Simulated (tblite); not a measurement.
**Geometry relaxation, with input and output: C4H6BFO2Si**

- system: C4H6BFO2Si, SMILES OB(O)C1=CC=C(F)[SiH2]1
- method: GFN2-xTB geometry optimisation, gas phase (tblite 0.8.0)

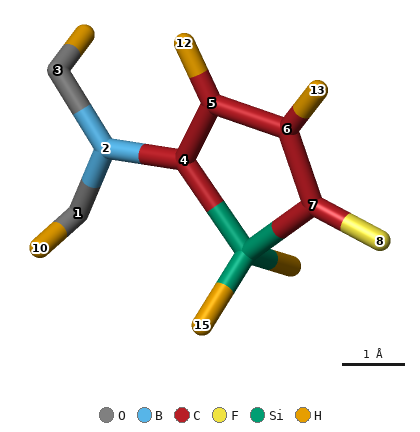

**Figure 1.** The input geometry (stick view, seen at a tilt; atoms are numbered from 1 in the order of the input).

The input:
```
{"job": {"xc": "GFN2-xTB", "basis": "xTB", "kind": "relax"}, "charge": 0, "multiplicity": 1}
O      2.471600     1.399800     0.202200
B      1.821600     0.144600     0.561900
O      2.636500    -0.927700     1.176800
C      0.292900    -0.061500     0.314200
C     -0.377700    -1.181800     0.629400
C     -1.813600    -1.134200     0.290900
C     -2.204600     0.012900    -0.253000
F     -3.476500     0.264500    -0.621300
Si    -0.813200     1.176900    -0.415900
H      2.378500     1.968300     1.015800
H      2.952500    -1.457900     0.403400
H      0.082900    -2.053400     1.071800
H     -2.487900    -1.958100     0.487900
H     -0.484600     1.449100    -1.826800
H     -0.982800     2.366500     0.449700
```

The first line tells a small driver script what to run in tblite; the rest is the geometry in Å.

Command:
```bash
OMP_NUM_THREADS=1 python <driver script> task.json out
```

Output:
```
step      E/eV     max force
  0    -746.24343    2.990
  1    -746.61931    1.587
  2    -746.72282    0.567
  3    -746.75002    0.601
  4    -746.77553    0.424
  5    -746.79524    0.414
  6    -746.81189    0.438
  7    -746.82809    0.465
  8    -746.83837    0.326
  9    -746.84964    0.348
 10    -746.86332    0.449
 11    -746.88055    0.489
 12    -746.90177    0.701
 13    -746.93314    0.723
 14    -746.97827    0.671
 15    -747.03767    0.905
 16    -746.94459    3.918
 17    -747.11199    1.530
 18    -747.14444    0.615
 19    -747.18511    0.670
 20    -747.24157    1.520
 21    -747.29642    0.797
 22    -747.35480    0.642
 23    -747.42334    1.137
 24    -747.45249    0.820
 25    -747.48607    0.664
 26    -747.42124    3.260
 27    -747.56978    0.533
 28    -747.59346    0.366
 29    -747.61326    1.079
 30    -747.62784    0.424
 31    -747.64399    0.303
 32    -747.65909    0.378
 33    -747.66523    0.240
 34    -747.66797    0.214
 35    -747.67373    0.146
 36    -747.67713    0.169
 37    -747.68034    0.138
 38    -747.68246    0.161
 39    -747.68474    0.145
 40    -747.68689    0.115
 41    -747.68856    0.099
 42    -747.68996    0.102
 43    -747.69175    0.146
 44    -747.69442    0.171
 45    -747.69772    0.151
 46    -747.70055    0.171
 47    -747.70248    0.159
 48    -747.70432    0.150
 49    -747.70654    0.159
 50    -747.70840    0.124
 51    -747.70949    0.106
 52    -747.71014    0.069
 53    -747.71083    0.072
 54    -747.71180    0.088
 55    -747.71281    0.070
 56    -747.71360    0.077
 57    -747.71434    0.077
 58    -747.71528    0.102
 59    -747.71638    0.106
 60    -747.71724    0.065
 61    -747.71765    0.040
 62    -747.71765    0.040
 63    -747.71776    0.037
 64    -747.71809    0.044
 65    -747.71826    0.037
 66    -747.71841    0.035
 67    -747.71856    0.027
 68    -747.71871    0.032
 69    -747.71886    0.032
 70    -747.71899    0.030
 71    -747.71911    0.028
 72    -747.71925    0.038
 73    -747.71943    0.054
 74    -747.71967    0.057
 75    -747.71990    0.042
 76    -747.72005    0.025
 77    -747.72012    0.021
 78    -747.72018    0.024
 79    -747.72026    0.021
 80    -747.72033    0.020
 81    -747.72039    0.024
 82    -747.72045    0.030
 83    -747.72054    0.028
 84    -747.72062    0.019
 85    -747.72068    0.018
 86    -747.72072    0.021
 87    -747.72077    0.025
 88    -747.72084    0.023
 89    -747.72091    0.024
 90    -747.72098    0.022
 91    -747.72105    0.024
 92    -747.72113    0.033
 93    -747.72124    0.035
 94    -747.72136    0.035
 95    -747.72148    0.032
 96    -747.72161    0.029
 97    -747.72180    0.038
 98    -747.72204    0.045
 99    -747.72226    0.035
100    -747.72240    0.021
101    -747.72249    0.023
102    -747.72257    0.021
103    -747.72266    0.023
104    -747.72272    0.020
105    -747.72279    0.021
106    -747.72286    0.021
107    -747.72294    0.023
108    -747.72303    0.020
109    -747.72310    0.019
110    -747.72318    0.024
111    -747.72328    0.028
112    -747.72340    0.029
113    -747.72350    0.029
114    -747.72358    0.025
115    -747.72367    0.024
116    -747.72377    0.027
117    -747.72390    0.032
118    -747.72402    0.027
119    -747.72410    0.024
120    -747.72416    0.022
121    -747.72423    0.022
122    -747.72431    0.025
123    -747.72444    0.032
124    -747.72460    0.040
125    -747.72474    0.037
126    -747.72484    0.030
127    -747.72493    0.024
128    -747.72502    0.026
129    -747.72515    0.026
130    -747.72527    0.045
131    -747.72536    0.025
132    -747.72544    0.017
133    -747.72549    0.016
134    -747.72551    0.016
135    -747.72555    0.016
136    -747.72558    0.016
137    -747.72562    0.018
138    -747.72566    0.017
139    -747.72569    0.017
140    -747.72572    0.014
141    -747.72574    0.008
142    -747.72575    0.009
143    -747.72576    0.010
144    -747.72577    0.007
145    -747.72578    0.006
146    -747.72579    0.006
147    -747.72579    0.005
148    -747.72580    0.006
149    -747.72580    0.006
150    -747.72581    0.005
151    -747.72581    0.005
152    -747.72582    0.005
153    -747.72582    0.004
154    -747.72582    0.005
155    -747.72583    0.005
156    -747.72583    0.004
157    -747.72583    0.003
```

Trajectory as extended XYZ (Å, eV, eV/Å), 12 frames, from step=0 to step=157:
```
15
Properties=species:S:1:pos:R:3:forces:R:3 step=0 energy=-746.24343
O     2.4716    1.3998    0.2022   -1.2880  -0.8440   2.1890
B     1.8216    0.1446    0.5619    1.5020  -0.1740   0.4440
O     2.6365   -0.9277    1.1768   -0.7970   0.9500  -2.4270
C     0.2929   -0.0615    0.3142    2.2760  -0.6420   0.8000
C    -0.3777   -1.1818    0.6294   -1.1290  -0.1370  -0.3210
C    -1.8136   -1.1342    0.2909    0.3840  -1.0100   0.5920
C    -2.2046    0.0129   -0.2530   -1.4350  -0.4290  -0.1110
F    -3.4765    0.2645   -0.6213   -0.0090  -0.2030   0.0620
Si   -0.8132    1.1769   -0.4159    0.4510   2.7760  -1.0160
H     2.3785    1.9683    1.0158    0.3880  -0.7460  -1.5220
H     2.9525   -1.4579    0.4034   -0.2350   0.5920   1.3260
H     0.0829   -2.0534    1.0718   -0.1740   0.0260  -0.0120
H    -2.4879   -1.9581    0.4879    0.1740  -0.0270   0.0210
H    -0.4846    1.4491   -1.8268   -0.1050   0.0530   0.2070
H    -0.9828    2.3665    0.4497   -0.0030  -0.1840  -0.2320
15
Properties=species:S:1:pos:R:3:forces:R:3 step=14 energy=-746.97827
O     2.3315    1.3993    0.3975   -0.1560   0.2260  -0.1260
B     1.9147    0.1197    0.5805   -0.0360  -0.1140   0.0480
O     2.8565   -0.8062    0.9287    0.0750   0.1780  -0.3560
C     0.3794   -0.1094    0.2963   -0.3350  -0.2980  -0.0240
C    -0.3861   -1.1768    0.6105   -0.5540  -0.3130  -0.1160
C    -1.8258   -1.1485    0.3031   -0.1430  -0.0780  -0.0020
C    -2.2748   -0.0148   -0.2546    0.4080   0.1810   0.0470
F    -3.5660    0.2079   -0.6179    0.5490  -0.2180   0.1970
Si   -0.7961    1.1872   -0.4281    0.0450   0.6100  -0.2750
H     2.5056    2.1063    1.0012    0.1990  -0.1740   0.1850
H     2.8848   -1.6991    0.5814   -0.4470   0.2030   0.2830
H    -0.0179   -2.0882    1.0725    0.0890   0.1290  -0.0340
H    -2.4780   -1.9963    0.5023    0.3060   0.0830   0.0600
H    -0.5368    1.5902   -1.8159   -0.0130  -0.1780   0.0250
H    -0.9953    2.4367    0.3294    0.0120  -0.2380   0.0870
15
Properties=species:S:1:pos:R:3:forces:R:3 step=28 energy=-747.59346
O     2.0173    1.5271    0.5576    0.0730   0.2650   0.1510
B     1.8409    0.1878    0.4926   -0.0350  -0.0010   0.2980
O     2.8544   -0.6796    0.7518    0.1000   0.0830   0.1230
C     0.3559   -0.1493    0.2182    0.1450  -0.0600  -0.0600
C    -0.3708   -1.2198    0.5824   -0.0420   0.0290  -0.0990
C    -1.7897   -1.1601    0.3072   -0.1930  -0.0110  -0.1010
C    -2.1998   -0.0159   -0.2504   -0.0190   0.0790   0.0060
F    -3.4829    0.2142   -0.5895   -0.0800  -0.0800   0.0090
Si   -0.7594    1.2080   -0.4655   -0.1020  -0.0670  -0.0700
H     2.7959    1.8884    0.9808    0.2300  -0.1840  -0.2170
H     2.6110   -1.6026    0.7870    0.0060   0.0250  -0.0940
H     0.0175   -2.1092    1.0617    0.1020   0.0310  -0.0150
H    -2.4223   -1.9963    0.5273   -0.2200  -0.1980   0.0760
H    -0.5206    1.5454   -1.8633    0.0150   0.0170  -0.0760
H    -0.9519    2.3699    0.3890    0.0200   0.0710   0.0690
15
Properties=species:S:1:pos:R:3:forces:R:3 step=42 energy=-747.68996
O     2.0877    1.5656    0.6481    0.0400  -0.0260   0.0280
B     1.8196    0.2371    0.5919    0.0010  -0.0280  -0.0390
O     2.8448   -0.6315    0.8135    0.0300   0.0250   0.0150
C     0.3362   -0.1149    0.2633   -0.0200   0.0660   0.0170
C    -0.3890   -1.2111    0.5667    0.0320   0.0240  -0.0410
C    -1.8128   -1.1811    0.2727    0.0250  -0.0200  -0.0080
C    -2.2374   -0.0351   -0.2739    0.0110   0.0050   0.0800
F    -3.5367    0.1664   -0.5775    0.0560   0.0130  -0.0580
Si   -0.7982    1.2023   -0.4782   -0.1000   0.0200   0.0080
H     2.9936    1.7823    0.8777   -0.0330  -0.0440  -0.0380
H     2.6380   -1.5600    0.7493   -0.0430  -0.0640   0.0100
H     0.0207   -2.1018    1.0295    0.0060   0.0510   0.0170
H    -2.4538   -2.0179    0.5062    0.0380  -0.0220  -0.0120
H    -0.5537    1.5375   -1.8816    0.0050  -0.0320   0.0210
H    -0.9636    2.3703    0.3791   -0.0470   0.0320   0.0000
15
Properties=species:S:1:pos:R:3:forces:R:3 step=57 energy=-747.71434
O     2.1964    1.5600    0.6425    0.0000  -0.0100  -0.0140
B     1.8236    0.2582    0.6098    0.0130   0.0060   0.0370
O     2.7913   -0.6800    0.8205   -0.0280  -0.0650  -0.0300
C     0.3167   -0.0246    0.3242    0.0060   0.0000  -0.0030
C    -0.3665   -1.1581    0.5869   -0.0070   0.0000  -0.0380
C    -1.7828   -1.1900    0.2610    0.0360  -0.0290  -0.0260
C    -2.2423   -0.0465   -0.2614   -0.0360  -0.0250   0.0480
F    -3.5306    0.1078   -0.6258   -0.0180  -0.0130  -0.0180
Si   -0.8584    1.2499   -0.4313    0.0350   0.0050  -0.0010
H     3.1289    1.6867    0.8219    0.0190   0.0170   0.0020
H     2.5194   -1.5950    0.7676   -0.0210   0.0610   0.0240
H     0.0852   -2.0370    1.0338   -0.0450   0.0240  -0.0080
H    -2.3822   -2.0735    0.4249    0.0360   0.0230   0.0400
H    -0.5980    1.4990   -1.8501    0.0080   0.0490   0.0060
H    -1.1050    2.4511    0.3623    0.0010  -0.0410  -0.0190
15
Properties=species:S:1:pos:R:3:forces:R:3 step=71 energy=-747.71911
O     2.2235    1.5588    0.6312   -0.0070   0.0040   0.0020
B     1.8268    0.2649    0.6114    0.0080  -0.0050  -0.0220
O     2.7714   -0.6967    0.8223   -0.0070  -0.0060   0.0130
C     0.3185   -0.0080    0.3211    0.0040  -0.0160   0.0030
C    -0.3577   -1.1460    0.5814    0.0020  -0.0190  -0.0040
C    -1.7720   -1.1949    0.2574    0.0030   0.0070   0.0020
C    -2.2430   -0.0579   -0.2683   -0.0060   0.0140  -0.0070
F    -3.5316    0.0892   -0.6350   -0.0090  -0.0260  -0.0010
Si   -0.8674    1.2519   -0.4369    0.0100   0.0030   0.0040
H     3.1569    1.6757    0.8131    0.0120  -0.0020  -0.0050
H     2.4624   -1.5998    0.7890   -0.0040   0.0040   0.0090
H     0.0928   -2.0222    1.0318    0.0140  -0.0040   0.0120
H    -2.3565   -2.0836    0.4427   -0.0020   0.0230  -0.0040
H    -0.5982    1.5391   -1.8453   -0.0040   0.0180  -0.0130
H    -1.1302    2.4376    0.3709   -0.0130   0.0050   0.0130
15
Properties=species:S:1:pos:R:3:forces:R:3 step=85 energy=-747.72068
O     2.2367    1.5534    0.6059    0.0020  -0.0110  -0.0050
B     1.8320    0.2615    0.5992   -0.0090  -0.0030   0.0090
O     2.7654   -0.7032    0.8438    0.0060   0.0080   0.0000
C     0.3232   -0.0079    0.3041   -0.0030   0.0010  -0.0060
C    -0.3535   -1.1432    0.5765    0.0050   0.0030   0.0090
C    -1.7689   -1.1927    0.2589    0.0080   0.0020  -0.0080
C    -2.2404   -0.0631   -0.2821    0.0000   0.0030   0.0010
F    -3.5308    0.0718   -0.6472   -0.0020   0.0050  -0.0030
Si   -0.8697    1.2541   -0.4426   -0.0020   0.0060   0.0020
H     3.1680    1.6684    0.8012   -0.0050  -0.0090  -0.0120
H     2.4527   -1.6054    0.8230   -0.0120   0.0120   0.0050
H     0.1006   -2.0139    1.0344   -0.0020  -0.0120   0.0010
H    -2.3588   -2.0749    0.4558    0.0150  -0.0020  -0.0040
H    -0.6112    1.5890   -1.8428   -0.0010  -0.0060   0.0070
H    -1.1496    2.4140    0.3987   -0.0010   0.0030   0.0040
15
Properties=species:S:1:pos:R:3:forces:R:3 step=99 energy=-747.72226
O     2.2637    1.5467    0.5386   -0.0170   0.0170  -0.0160
B     1.8304    0.2659    0.5958    0.0270   0.0020   0.0170
O     2.7441   -0.7049    0.8842    0.0140  -0.0190   0.0080
C     0.3203    0.0030    0.3122    0.0080  -0.0140   0.0200
C    -0.3479   -1.1399    0.5745   -0.0090  -0.0120  -0.0070
C    -1.7590   -1.2013    0.2419   -0.0060   0.0180   0.0030
C    -2.2356   -0.0680   -0.2872   -0.0130   0.0040  -0.0130
F    -3.5222    0.0601   -0.6677   -0.0110  -0.0010   0.0040
Si   -0.8776    1.2667   -0.4191   -0.0300  -0.0170   0.0050
H     3.1994    1.6475    0.7186    0.0020  -0.0040  -0.0010
H     2.4040   -1.5970    0.9098    0.0120  -0.0030   0.0060
H     0.1084   -2.0118    1.0289    0.0070   0.0020  -0.0150
H    -2.3393   -2.0947    0.4181    0.0130   0.0200  -0.0040
H    -0.6224    1.6323   -1.8109    0.0040  -0.0010  -0.0070
H    -1.1708    2.4035    0.4494   -0.0010   0.0050   0.0000
15
Properties=species:S:1:pos:R:3:forces:R:3 step=114 energy=-747.72358
O     2.2755    1.5385    0.4850   -0.0090  -0.0120  -0.0050
B     1.8325    0.2642    0.6010    0.0010  -0.0010  -0.0070
O     2.7423   -0.6997    0.9269   -0.0130   0.0080  -0.0020
C     0.3171    0.0076    0.3275    0.0100  -0.0120   0.0020
C    -0.3476   -1.1437    0.5613   -0.0020  -0.0030   0.0020
C    -1.7583   -1.2025    0.2279    0.0020   0.0000  -0.0050
C    -2.2393   -0.0652   -0.2880   -0.0020   0.0000   0.0000
F    -3.5261    0.0599   -0.6689   -0.0030   0.0110   0.0080
Si   -0.8855    1.2758   -0.3956    0.0140  -0.0200   0.0070
H     3.2141    1.6381    0.6510   -0.0040   0.0000   0.0060
H     2.4052   -1.5913    0.9895   -0.0060   0.0210   0.0050
H     0.1118   -2.0272    0.9894    0.0080   0.0090  -0.0030
H    -2.3342   -2.1009    0.3903   -0.0010   0.0080  -0.0050
H    -0.6191    1.6455   -1.7851   -0.0020   0.0040   0.0080
H    -1.1926    2.4088    0.4748    0.0070  -0.0150  -0.0090
15
Properties=species:S:1:pos:R:3:forces:R:3 step=128 energy=-747.72502
O     2.2872    1.5161    0.3640    0.0040   0.0060   0.0120
B     1.8328    0.2614    0.5922   -0.0080  -0.0120  -0.0090
O     2.7298   -0.6743    1.0160    0.0190   0.0040   0.0170
C     0.3184   -0.0027    0.3293   -0.0110   0.0100  -0.0170
C    -0.3427   -1.1624    0.5283    0.0020   0.0000  -0.0190
C    -1.7541   -1.2125    0.1961   -0.0040   0.0040   0.0090
C    -2.2369   -0.0617   -0.2873   -0.0030   0.0050   0.0060
F    -3.5287    0.0787   -0.6451    0.0000   0.0000  -0.0100
Si   -0.8836    1.2815   -0.3639   -0.0110   0.0060  -0.0050
H     3.2237    1.6235    0.5373   -0.0040   0.0070  -0.0070
H     2.3803   -1.5500    1.1655   -0.0060  -0.0120   0.0020
H     0.1211   -2.0600    0.9206    0.0060   0.0030   0.0040
H    -2.3317   -2.1129    0.3382    0.0010  -0.0040   0.0010
H    -0.6129    1.6955   -1.7400   -0.0080  -0.0090   0.0200
H    -1.2071    2.3877    0.5357    0.0220  -0.0090  -0.0050
15
Properties=species:S:1:pos:R:3:forces:R:3 step=142 energy=-747.72575
O     2.2835    1.5079    0.3301    0.0010   0.0050   0.0030
B     1.8322    0.2576    0.5878    0.0050   0.0010  -0.0060
O     2.7248   -0.6615    1.0554    0.0030  -0.0010   0.0010
C     0.3205   -0.0113    0.3158    0.0020  -0.0030   0.0010
C    -0.3410   -1.1714    0.5095    0.0000   0.0000   0.0000
C    -1.7552   -1.2152    0.1876    0.0010  -0.0040  -0.0080
C    -2.2386   -0.0584   -0.2807   -0.0040   0.0060   0.0030
F    -3.5310    0.0883   -0.6340   -0.0030  -0.0040   0.0020
Si   -0.8822    1.2813   -0.3572   -0.0020  -0.0020   0.0010
H     3.2170    1.6294    0.5092    0.0040  -0.0040   0.0020
H     2.3747   -1.5340    1.2232    0.0000   0.0000   0.0030
H     0.1253   -2.0722    0.8914   -0.0020  -0.0020   0.0020
H    -2.3327   -2.1169    0.3233    0.0000   0.0020   0.0000
H    -0.6253    1.7028   -1.7322   -0.0040   0.0010  -0.0030
H    -1.1764    2.3818    0.5578   -0.0010   0.0030  -0.0010
15
Properties=species:S:1:pos:R:3:forces:R:3 step=157 energy=-747.72583
O     2.2881    1.5056    0.3243    0.0000   0.0020  -0.0010
B     1.8334    0.2575    0.5865   -0.0010   0.0010   0.0010
O     2.7240   -0.6594    1.0626    0.0000   0.0000   0.0020
C     0.3213   -0.0111    0.3135    0.0010   0.0000  -0.0030
C    -0.3400   -1.1718    0.5052    0.0000   0.0010   0.0020
C    -1.7543   -1.2160    0.1836    0.0020   0.0000   0.0010
C    -2.2403   -0.0575   -0.2781    0.0010  -0.0010  -0.0010
F    -3.5333    0.0886   -0.6292    0.0010  -0.0010   0.0020
Si   -0.8836    1.2819   -0.3561   -0.0020   0.0000   0.0000
H     3.2215    1.6248    0.5055    0.0000  -0.0020   0.0010
H     2.3731   -1.5299    1.2385   -0.0020  -0.0020  -0.0010
H     0.1259   -2.0731    0.8864    0.0010   0.0000  -0.0020
H    -2.3305   -2.1189    0.3166    0.0000   0.0020   0.0000
H    -0.6349    1.7050   -1.7323    0.0010  -0.0010   0.0000
H    -1.1746    2.3824    0.5600   -0.0010   0.0020   0.0000
```

Summary:

| quantity | value |
| --- | --- |
| outcome | converged |
| total energy | −747.7258 eV |
| hardware | 1 CPU thread, shared host |
| wall time | 0.89 s |
| peak memory | 0.2 GiB |

Hardware used: one thread of Arm Neoverse V2. The machine was shared with other jobs.
